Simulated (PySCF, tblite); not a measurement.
# C5H11O2PSe: geometry, infrared bands and NMR shifts

What infrared bands and NMR shifts should C5H11O2PSe (`C=CCP(=[Se])(CO)CO`) show?

Computed with tblite 0.8.0 and PySCF 2.14.0, with density-fitted response routines of our own, on a single molecule in the gas phase. Atoms are numbered from 0 throughout.

## (1) The molecule as given

20 atoms, charge 0, multiplicity 1; geometry from: force field or distance geometry start.

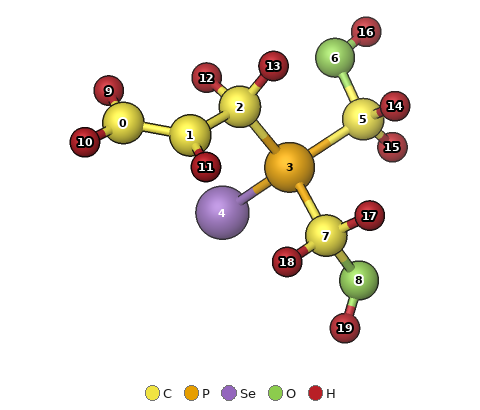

The starting geometry (carbon yellow, phosphorus amber, selenium purple, oxygen green, hydrogen red), atoms numbered.

## (2) Relaxing the molecule with GFN2-xTB

Job settings and geometry (Å):

```
{"job": {"kind": "relax", "xc": "GFN2-xTB", "basis": "xTB"}, "charge": 0, "multiplicity": 1}
C     -3.130600    -0.768800    -0.351100
C     -1.968000    -0.753000     0.305500
C     -1.072300     0.422900     0.193700
P      0.542100     0.124000    -0.494600
Se     0.210600    -0.259300    -2.454200
C      1.563100     1.546600     0.033200
O      0.737900     2.656100    -0.169700
C      1.391500    -1.335900     0.174500
O      2.593900    -1.457100    -0.560200
H     -3.364900     0.131500    -0.947800
H     -3.825400    -1.596900    -0.301900
H     -1.723400    -1.637300     0.919800
H     -1.626900     1.128300    -0.502700
H     -0.993900     1.005400     1.150900
H      1.689200     1.429600     1.153100
H      2.519200     1.602800    -0.492200
H      1.217900     3.498500    -0.145500
H      1.745600    -1.138600     1.217800
H      0.768800    -2.241200     0.102900
H      2.720700    -2.347000    -0.943200
```

Launch:

```sh
OMP_NUM_THREADS=1 python probes_run.py task.json out
```

This one command runs all jobs of the session in turn.

The log of the run:

```text
step      E/eV     max force
  0    -818.70440    2.579
  1    -818.94681    1.335
  2    -819.04532    0.774
  3    -819.09805    0.621
  4    -819.13737    0.516
  5    -819.16380    0.311
  6    -819.17998    0.283
  7    -819.19348    0.270
  8    -819.21178    0.332
  9    -819.23598    0.369
 10    -819.26831    0.445
 11    -819.29832    0.396
 12    -819.31766    0.304
 13    -819.33266    0.297
 14    -819.34985    0.274
 15    -819.36419    0.318
 16    -819.37714    0.352
 17    -819.38737    0.620
 18    -819.40090    0.413
 19    -819.41683    0.294
 20    -819.42777    0.248
 21    -819.43643    0.180
 22    -819.44303    0.210
 23    -819.45028    0.496
 24    -819.45552    0.536
 25    -819.46631    0.195
 26    -819.47435    0.162
 27    -819.47932    0.158
 28    -819.48322    0.132
 29    -819.48591    0.100
 30    -819.48781    0.085
 31    -819.48919    0.074
 32    -819.49063    0.089
 33    -819.49183    0.073
 34    -819.49289    0.067
 35    -819.49397    0.076
 36    -819.49529    0.096
 37    -819.49674    0.089
 38    -819.49805    0.078
 39    -819.49914    0.064
 40    -819.50008    0.070
 41    -819.50098    0.061
 42    -819.50190    0.054
 43    -819.50275    0.055
 44    -819.50349    0.060
 45    -819.50419    0.056
 46    -819.50493    0.063
 47    -819.50573    0.067
 48    -819.50657    0.068
 49    -819.50733    0.056
 50    -819.50797    0.046
 51    -819.50856    0.050
 52    -819.50915    0.065
 53    -819.50979    0.073
 54    -819.51044    0.058
 55    -819.51107    0.056
 56    -819.51167    0.057
 57    -819.51233    0.059
 58    -819.51308    0.060
 59    -819.51385    0.050
 60    -819.51451    0.049
 61    -819.51499    0.055
 62    -819.51538    0.060
 63    -819.51580    0.050
 64    -819.51630    0.042
 65    -819.51685    0.045
 66    -819.51712    0.044
 67    -819.51747    0.044
 68    -819.51790    0.057
 69    -819.51846    0.053
 70    -819.51894    0.044
 71    -819.51926    0.038
 72    -819.51948    0.038
 73    -819.51972    0.052
 74    -819.51999    0.043
 75    -819.52026    0.037
 76    -819.52051    0.034
 77    -819.52071    0.037
 78    -819.52108    0.044
 79    -819.52143    0.040
 80    -819.52175    0.038
 81    -819.52207    0.049
 82    -819.52263    0.068
 83    -819.52247    0.359
 84    -819.52471    0.109
 85    -819.52657    0.110
 86    -819.49255    1.661
 87    -819.52999    0.105
 88    -819.53169    0.096
 89    -819.51563    1.449
 90    -819.53577    0.105
 91    -819.53844    0.147
 92    -819.52028    1.497
 93    -819.54271    0.206
 94    -819.54512    0.264
 95    -819.54489    0.969
 96    -819.55098    0.350
 97    -819.55308    0.352
 98    -819.56049    0.580
 99    -819.56516    0.289
100    -819.57322    0.166
101    -819.58490    0.360
102    -819.59719    0.226
103    -819.60466    0.232
104    -819.60850    0.519
105    -819.61489    0.381
106    -819.61926    0.181
107    -819.62323    0.114
108    -819.62850    0.106
109    -819.63135    0.131
110    -819.63539    0.113
111    -819.63801    0.142
112    -819.63986    0.106
113    -819.64124    0.082
114    -819.64220    0.094
115    -819.64288    0.061
116    -819.64364    0.066
117    -819.64462    0.080
118    -819.64531    0.080
119    -819.64575    0.059
120    -819.64615    0.047
121    -819.64666    0.044
122    -819.64745    0.052
123    -819.64849    0.063
124    -819.64949    0.056
125    -819.65016    0.047
126    -819.65063    0.043
127    -819.65116    0.050
128    -819.65191    0.058
129    -819.65276    0.077
130    -819.65353    0.085
131    -819.65427    0.110
132    -819.65509    0.094
133    -819.65595    0.109
134    -819.65672    0.088
135    -819.65735    0.078
136    -819.65782    0.080
137    -819.65831    0.073
138    -819.65889    0.066
139    -819.65954    0.055
140    -819.66028    0.049
141    -819.66111    0.062
142    -819.66193    0.068
143    -819.66267    0.065
144    -819.66331    0.067
145    -819.66394    0.060
146    -819.66450    0.048
147    -819.66484    0.035
148    -819.66508    0.026
149    -819.66525    0.024
150    -819.66546    0.025
151    -819.66565    0.032
152    -819.66580    0.033
153    -819.66592    0.026
154    -819.66606    0.030
155    -819.66622    0.028
156    -819.66638    0.033
157    -819.66652    0.031
158    -819.66667    0.028
159    -819.66684    0.031
160    -819.66703    0.030
161    -819.66722    0.028
162    -819.66738    0.022
163    -819.66750    0.022
164    -819.66757    0.021
165    -819.66761    0.015
166    -819.66765    0.014
167    -819.66769    0.013
168    -819.66775    0.018
169    -819.66783    0.026
170    -819.66794    0.029
171    -819.66805    0.022
172    -819.66815    0.019
173    -819.66822    0.022
174    -819.66829    0.021
175    -819.66836    0.018
176    -819.66841    0.013
177    -819.66845    0.012
178    -819.66849    0.017
179    -819.66853    0.017
180    -819.66855    0.012
181    -819.66857    0.009
```

Hardware: 1 thread of AMD EPYC 7R43, shared host.

The steps of the relaxation: (not every step is listed)

| step | energy from step 0 (eV) | largest force (eV/Å) |
| --- | --- | --- |
| 0 | 0.0000 | 2.5792 |
| 1 | -0.2424 | 1.3346 |
| 2 | -0.3409 | 0.7741 |
| 3 | -0.3936 | 0.6207 |
| 4 | -0.4330 | 0.5161 |
| 5 | -0.4594 | 0.3108 |
| 6 | -0.4756 | 0.2828 |
| 7 | -0.4891 | 0.2695 |
| 8 | -0.5074 | 0.3325 |
| 24 | -0.7511 | 0.5358 |
| 40 | -0.7957 | 0.0696 |
| 56 | -0.8073 | 0.0572 |
| 72 | -0.8151 | 0.0384 |
| 88 | -0.8273 | 0.0965 |
| 104 | -0.9041 | 0.5190 |
| 120 | -0.9418 | 0.0470 |
| 136 | -0.9534 | 0.0796 |
| 152 | -0.9614 | 0.0325 |
| 168 | -0.9633 | 0.0184 |
| 176 | -0.9640 | 0.0134 |
| 177 | -0.9641 | 0.0119 |
| 178 | -0.9641 | 0.0173 |
| 179 | -0.9641 | 0.0173 |
| 180 | -0.9642 | 0.0124 |
| 181 | -0.9642 | 0.0088 |

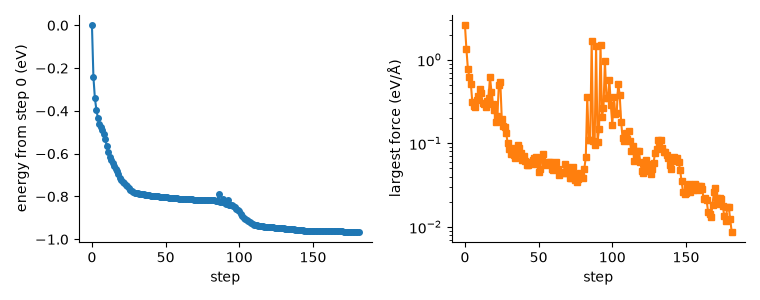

Energy and largest force along the relaxation.

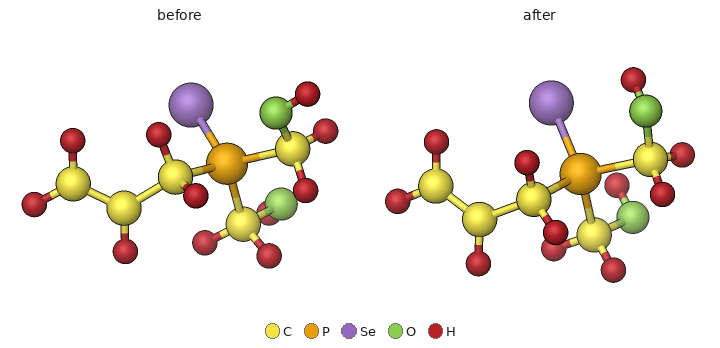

Before and after, at one scale.

Distances of close pairs at the start and the end, largest changes first:

| bond | before (Å) | after (Å) | change (Å) |
| --- | --- | --- | --- |
| C2–P3 | 1.780 | 1.854 | +0.073 |
| P3–Se4 | 2.024 | 2.096 | +0.072 |
| P3–C7 | 1.817 | 1.865 | +0.048 |
| C2–H12 | 1.136 | 1.094 | -0.042 |
| C5–H14 | 1.133 | 1.093 | -0.040 |
| P3–C5 | 1.829 | 1.866 | +0.037 |
| C2–H13 | 1.123 | 1.092 | -0.032 |
| C0–H9 | 1.105 | 1.077 | -0.028 |

The final coordinates are the input of the step that follows.

## (3) Infrared spectrum with GFN2-xTB

Job settings and geometry (Å):

```
{"job": {"kind": "ir", "xc": "GFN2-xTB", "basis": "xTB"}, "charge": 0, "multiplicity": 1}
C     -2.878478    -0.817463    -0.563050
C     -1.996427    -0.738423     0.417370
C     -1.102945     0.439561     0.624962
P      0.440264     0.191306    -0.371428
Se     0.171927     0.150895    -2.449634
C      1.592537     1.570800     0.129278
O      1.115071     2.769763    -0.393323
C      1.267588    -1.362071     0.244503
O      2.480922    -1.499274    -0.427558
H     -3.022175    -0.008406    -1.259200
H     -3.487643    -1.692207    -0.708681
H     -1.857503    -1.563636     1.104000
H     -1.555167     1.357413     0.239085
H     -0.830805     0.576128     1.673338
H      1.615216     1.671702     1.217612
H      2.601153     1.321707    -0.234290
H      1.049573     2.684187    -1.357435
H      1.491863    -1.283308     1.311446
H      0.594940    -2.215083     0.072167
H      2.304941    -1.542911    -1.380684
```

The log of the run:

```text
mode    cm-1     km/mol
  1      27.8      0.25
  2      52.7      3.92
  3      63.0      2.33
  4      77.7      4.02
  5     105.6      2.64
  6     121.5      2.16
  7     157.3      3.58
  8     166.7      2.65
  9     183.2      9.44
 10     222.1      2.48
 11     332.3      8.27
 12     380.2      6.79
 13     412.4     96.40
 14     422.1     17.13
 15     428.3    250.16
 16     441.5     48.22
 17     593.8     48.74
 18     660.2     37.87
 19     693.4     16.44
 20     733.7      7.67
 21     812.8     32.54
 22     825.8     60.05
 23     840.6    142.08
 24     900.8      6.10
 25     946.4     15.29
 26    1011.6     15.21
 27    1023.2     28.47
 28    1070.7    145.48
 29    1074.3     89.84
 30    1098.0      2.01
 31    1100.7     27.86
 32    1158.4      2.35
 33    1166.6     15.49
 34    1225.1      8.72
 35    1229.3     16.55
 36    1287.9      4.66
 37    1305.7    155.84
 38    1310.0     78.88
 39    1389.8      2.22
 40    1411.7      3.48
 41    1415.0      2.97
 42    1419.2      4.72
 43    1698.1     10.79
 44    2851.9     13.36
 45    2858.4     21.66
 46    2946.6      4.48
 47    2952.3      1.33
 48    2953.9      2.57
 49    2959.0     30.27
 50    3052.1     29.14
 51    3110.4      6.70
 52    3141.6     29.40
 53    3424.7      5.51
 54    3425.7     35.33
```

The strongest bands and the atoms that carry them (share of the mass-weighted mode):

| cm⁻¹ | km/mol | atoms |
| --- | --- | --- |
| 412 | 96.4 | H16 52 %, H19 19 % |
| 428 | 250.2 | H19 46 %, H16 25 % |
| 826 | 60.0 | H17 18 %, H18 17 %, H15 14 %, C7 14 % |
| 841 | 142.1 | H14 16 %, P3 14 %, H15 12 %, C5 12 % |
| 1071 | 145.5 | O8 29 %, C7 23 %, H17 18 % |
| 1074 | 89.8 | O6 33 %, C5 27 %, H14 14 % |
| 1306 | 155.8 | H16 36 %, H19 18 %, H14 14 % |
| 1310 | 78.9 | H19 35 %, H16 18 %, H17 14 % |

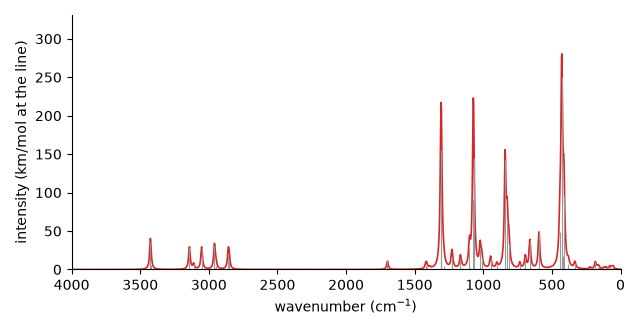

The infrared spectrum from these modes, unscaled. Lines are broadened to a width of 14 cm⁻¹ (Lorentzian).

## (4) Shielding tensors: PBE0/pcSseg-1

Settings changed since step 3:

```diff
@@ -1,2 +1,2 @@
-{"job": {"kind": "ir", "xc": "GFN2-xTB", "basis": "xTB"}, "charge": 0, "multiplicity": 1}
+{"job": {"kind": "nmr", "xc": "PBE0", "basis": "pcSseg-1"}, "charge": 0, "multiplicity": 1}
 C     -2.878478    -0.817463    -0.563050
```

Level: GIAO PBE0/pcSseg-1 NMR shielding, non-relativistic, gas phase.

The log of the run:

```text
coarse grid: 77200 points
cycle   1  E = -3089.2166222805  dE =  2.469e-01  |g| = 1.072e+00  |ddm| = 4.187e+00
cycle   2  E = -3089.0200300805  dE =  1.966e-01  |g| = 1.359e+00  |ddm| = 2.236e+00
cycle   3  E = -3089.3650007723  dE = -3.450e-01  |g| = 2.779e-01  |ddm| = 1.691e+00
cycle   4  E = -3089.3786788523  dE = -1.368e-02  |g| = 8.613e-02  |ddm| = 3.439e-01
cycle   5  E = -3089.3802171524  dE = -1.538e-03  |g| = 3.144e-02  |ddm| = 1.390e-01
cycle   6  E = -3089.3804880002  dE = -2.708e-04  |g| = 6.998e-03  |ddm| = 4.401e-02
cycle   7  E = -3089.3804996329  dE = -1.163e-05  |g| = 1.654e-03  |ddm| = 7.568e-03
cycle   8  E = -3089.3805004082  dE = -7.753e-07  |g| = 7.293e-04  |ddm| = 3.703e-03
final grid: 162552 points
cycle   9  E = -3089.3805084643  dE =  2.944e-08  |g| = 1.105e-03  |ddm| = 3.910e-03
cycle  10  E = -3089.3805080901  dE =  3.742e-07  |g| = 1.668e-03  |ddm| = 3.541e-03
cycle  11  E = -3089.3805087570  dE = -6.669e-07  |g| = 8.877e-05  |ddm| = 2.128e-03
cycle  12  E = -3089.3805087589  dE = -1.860e-09  |g| = 1.387e-05  |ddm| = 8.808e-05
cycle  13  E = -3089.3805087589  dE = -3.729e-11  |g| = 5.939e-06  |ddm| = 1.765e-05
converged SCF energy = -3089.3805087589

GIAO shielding tensors (ppm)
atom      isotropic    diamagn.    paramagn.     s11        s22        s33       span
  0 C       53.975     252.859    -198.884    -57.936     58.693    161.166    219.102
  1 C       57.381     258.340    -200.960    -59.771     67.767    164.145    223.916
  2 C      147.586     256.615    -109.030    131.681    148.872    162.204     30.523
  3 P      256.750     968.408    -711.658    178.922    200.734    390.594    211.672
  4 Se    2438.975    3003.412    -564.437   2381.356   2420.338   2515.231    133.874
  5 C      120.698     251.930    -131.232    100.580    119.261    142.251     41.671
  6 O      332.032     388.470     -56.438    279.022    313.070    404.004    124.982
  7 C      122.689     253.170    -130.480    101.508    118.601    147.959     46.451
  8 O      332.227     387.495     -55.268    288.235    311.509    396.937    108.702
  9 H       25.866      31.482      -5.616     20.343     25.043     32.211     11.868
 10 H       25.964      28.492      -2.528     22.840     25.588     29.465      6.626
 11 H       26.217      32.209      -5.992     23.111     26.492     29.049      5.938
 12 H       28.928      32.906      -3.978     24.780     27.870     34.135      9.356
 13 H       28.981      33.160      -4.179     24.557     27.436     34.951     10.393
 14 H       27.591      31.340      -3.749     23.641     27.289     31.843      8.203
 15 H       27.338      30.541      -3.202     21.609     27.766     32.641     11.031
 16 H       29.664      32.304      -2.639     17.291     30.617     41.086     23.795
 17 H       27.737      31.943      -4.206     23.609     27.588     32.014      8.405
 18 H       27.885      32.337      -4.453     21.972     28.495     33.187     11.214
 19 H       29.752      32.405      -2.653     17.728     30.650     40.880     23.152
```

It took 86 s on 1 thread of AMD EPYC 7R43, shared host; peak memory 1.2 GiB.

Shifts follow as δ = σ(reference) − σ, with reference shieldings (ppm) from runs at the same level and on the same kind of geometry: ¹H TMS 31.72, ¹³C TMS 186.9, ¹⁷O H2O 336.1, ³¹P H3PO4 318.4, ⁷⁷Se Me2Se 1758. The references are single molecules in the gas phase, so shifts against H2O, NH3, PH3, H3PO4 or CFCl3 are not on the usual liquid scales and can be off by tens of ppm. Atoms listed in one row are averaged.

| atoms | environment | σ (ppm) | δ (ppm) |
| --- | --- | --- | --- |
| C0 | terminal =CH2 carbon | 54.0 | 133.0 |
| C1 | alkene CH | 57.4 | 129.5 |
| C5, C7 | sp3 CH2 bonded to O and P | 121.7 | 65.2 |
| C2 | allylic sp3 CH2 bonded to P | 147.6 | 39.3 |
| H9 | hydrogen on a terminal =CH2 carbon | 25.87 | 5.85 |
| H10 | hydrogen on a terminal =CH2 carbon | 25.96 | 5.75 |
| H11 | hydrogen on an alkene CH | 26.22 | 5.50 |
| H15, H17 | hydrogen on an sp3 CH2 bonded to O and P | 27.54 | 4.18 |
| H14, H18 | hydrogen on an sp3 CH2 bonded to O and P | 27.74 | 3.98 |
| H12, H13 | hydrogen on an allylic sp3 CH2 bonded to P | 28.95 | 2.76 |
| H16, H19 | hydrogen on an alcohol oxygen | 29.71 | 2.01 |
| P3 | phosphorus bonded to 3 C, Se | 256.8 | 61.6 |
| Se4 | selenium bonded to P | 2439 | -681 |
| O6, O8 | alcohol oxygen | 332.1 | 3.9 |

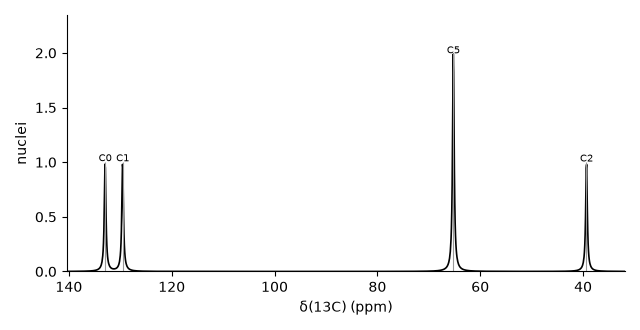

¹³C lines at the computed shifts, without couplings. Lines are broadened to a width of 0.37 ppm (Lorentzian).

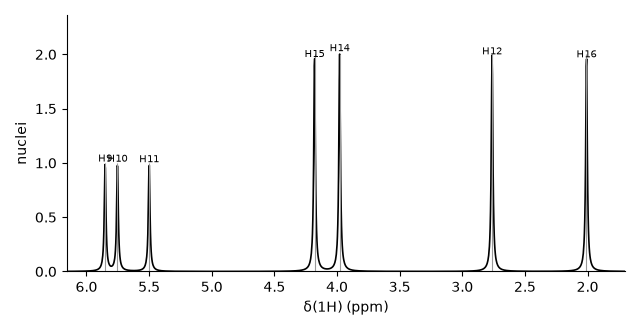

¹H lines at the computed shifts, without couplings. Lines are broadened to a width of 0.02 ppm (Lorentzian).

The run also stored atomic charges by several schemes (e):

| atoms | Mulliken | IAO | Hirshfeld | ESP fit |
| --- | --- | --- | --- | --- |
| C0 | -0.09 | -0.30 | -0.09 | -0.42 |
| C1 | -0.28 | -0.15 | -0.05 | -0.13 |
| C2 | -0.31 | -0.47 | -0.10 | -0.27 |
| P3 | 0.31 | 0.94 | 0.31 | -0.04 |
| Se4 | -0.44 | -0.58 | -0.29 | -0.26 |
| C5, C7 | -0.03 | -0.24 | -0.04 | -0.08 |
| O6, O8 | -0.44 | -0.54 | -0.22 | -0.50 |

Mulliken charges:

C0 -0.09; C1 -0.28; C2 -0.31; P3 0.31; Se4 -0.44; C5 -0.03; O6 -0.44; C7 -0.04; O8 -0.44; H9 0.12; H10 0.12; H11 0.11; H12 0.18; H13 0.16; H14 0.14; H15 0.15; H16 0.24; H17 0.14; H18 0.15; H19 0.24

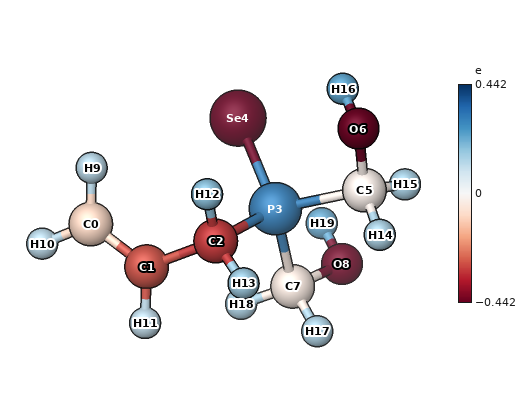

Mulliken charges, as colours on the atoms.

Mayer bond orders: C0–C1 1.96, C1–C2 1.04, C2–P3 0.87, P3–Se4 1.50, P3–C5 0.88, C5–O6 0.97, P3–C7 0.88, C7–O8 0.96.

## (5) Outcome

| quantity | value |
| --- | --- |
| strongest single infrared mode (GFN2-xTB) | 428 cm⁻¹, 250 km/mol |
| zero-point energy (GFN2-xTB) | 95.3 kcal/mol |
| ¹³C shifts against TMS (PBE0/pcSseg-1, means over atoms taken as alike) | 133.0, 129.5, 65.2, 39.3 ppm |
| ¹H shifts against TMS (PBE0/pcSseg-1, means over atoms taken as alike) | 5.85, 5.75, 5.50, 4.18, 3.98, 2.76, 2.01 ppm |
| ³¹P shifts against H3PO4 (PBE0/pcSseg-1) | 61.6 ppm |
| ⁷⁷Se shifts against Me2Se (PBE0/pcSseg-1) | -681 ppm |
| ¹⁷O shifts against H2O (PBE0/pcSseg-1, means over atoms taken as alike) | 3.9 ppm |

**Reading.** Relaxing lowered the energy by 0.964 eV in 181 steps; the close pair that moved most is C2–P3, from 1.780 to 1.854 Å. All 54 modes are real, so the xTB geometry is a minimum. The strongest single mode, at 428 cm⁻¹, moves mainly H19 and H16. GFN2-xTB is a fitted tight-binding method: band positions and strengths are rough. Its intensities can rank the bands wrongly. The most deshielded carbon is C0 (terminal =CH2 carbon), at 133.0 ppm: an sp2 carbon of a C=C bond. Spin-orbit coupling is left out, which matters for shieldings and couplings at and beside the heavy atoms.
